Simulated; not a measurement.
**C2H3F2O (charge +1): density, localisation and related maps**

```xyz
8

C    -0.0542    0.6418    0.2469
C     0.8827   -0.1573    1.0695
F     0.4055    1.6427   -0.3948
F     0.2443   -1.1642    1.6730
O    -1.2726    0.3560    0.1714
H    -1.8176    0.9464   -0.4015
H     1.3594    0.5418    1.7924
H     1.6928   -0.5088    0.3922
```

Geometry: r2SCAN-D4/def2-SVP.

Theory: isolated molecule in a Gaussian basis; Kohn-Sham density functional theory, functional PBE0.

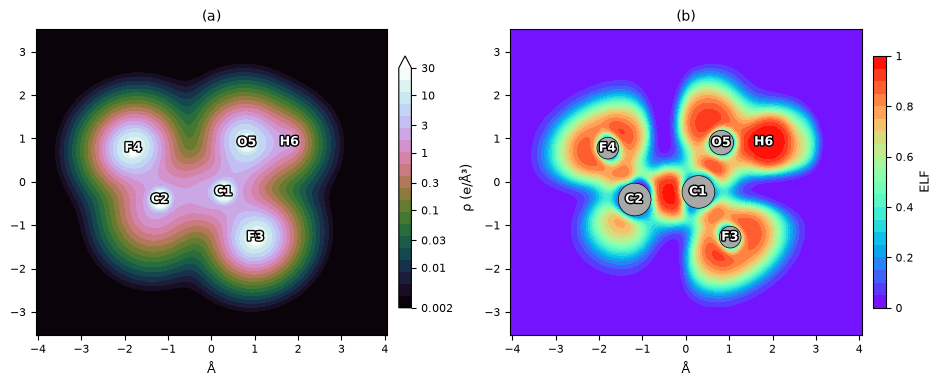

Figure 1. (a) electron density; (b) ELF on the plane of atoms C2, C1 and F3. Grey discs cover the atomic cores in the ELF map.

Read the bonding off the picture.

Atoms in the plane: C, F, O and H. C–O (1.25 Å): ρ at the midpoint is about 3.1 e/Å³; the ELF peaks at about 0.90 between the atoms; a polar covalent bond. C–F (1.27 Å): ρ at the midpoint is about 2.8 e/Å³; the ELF peaks at about 0.85 between the atoms: a shared but strongly polarised pair. C–C (1.48 Å): ρ is about 1.9 e/Å³ halfway; the ELF peaks at about 1 between the atoms (a shared electron pair). O–H (0.99 Å): the density is about 3.7 e/Å³ at the midpoint; the ELF climbs to about 1 towards the hydrogen, as it does in any bond to H (an ordinary covalent bond to hydrogen). C–F (1.34 Å): ρ at the midpoint is about 2.4 e/Å³; the ELF peaks at about 0.80 between the atoms: a shared but strongly polarised pair. The ELF also peaks beside F3, F4 and O5, away from the bonds: lone-pair regions.

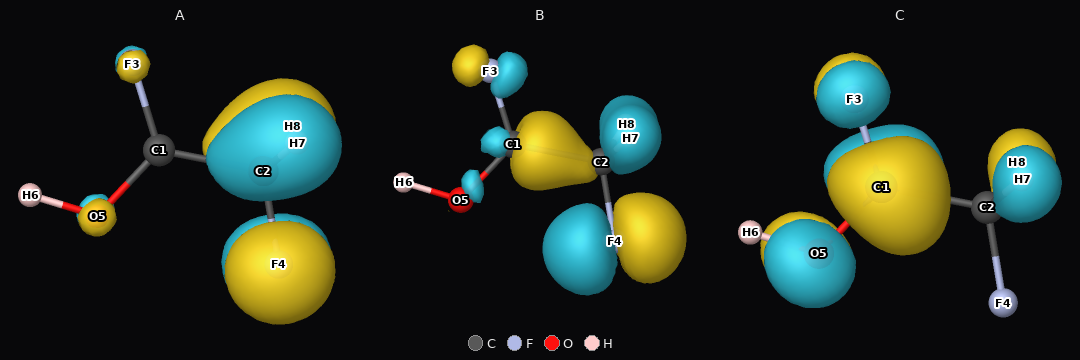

Figure 2. Three frontier orbitals at ±0.15 Å⁻³ᐟ² (yellow and cyan are the two phases), in no order.

Order the three orbitals by energy and name them.

B is the HOMO−1 (−16.83 eV). Its weight (Hirshfeld) is mainly on F4 (about 65 %), C2 (about 15 %) and C1 (about 10 %). A is the HOMO (−16.27 eV). It lies mainly on F4 (about 55 %), C2 (about 20 %), H7 (about 10 %) and H8 (about 10 %). C is the LUMO (−8.75 eV). It lies mainly on C1 (about 50 %), O5 (about 20 %), F3 (about 10 %) and C2 (about 10 %).

What is the HOMO–LUMO gap?

7.52 eV between the orbital energies.

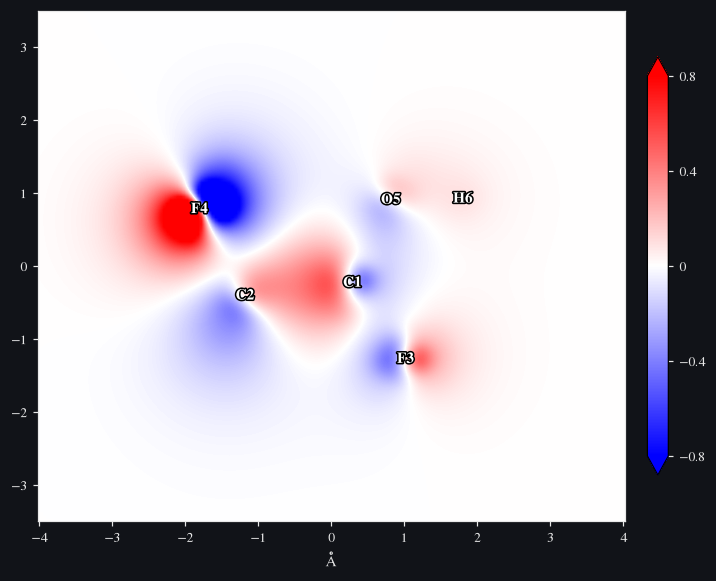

Figure 3. The HOMO−1 on the plane of atoms C2, C1 and F3 (values in Å⁻³ᐟ²; the overall sign is arbitrary).

What is the character of this orbital?

By Hirshfeld shares it lies mainly on F4 (about 65 %), C2 (about 15 %) and C1 (about 10 %). Its energy is −16.83 eV.

Time and hardware: the run behind this (8 atoms in its input) took 9 s of wall time on one thread of AMD EPYC (Zen 3). The command was `dft run input.yaml --threads 1 --pin off --max-ram 2610MiB --events-out events.jsonl --progress --plain --runs-dir runs`. The host was shared, so the time is rough. The program was a development build.
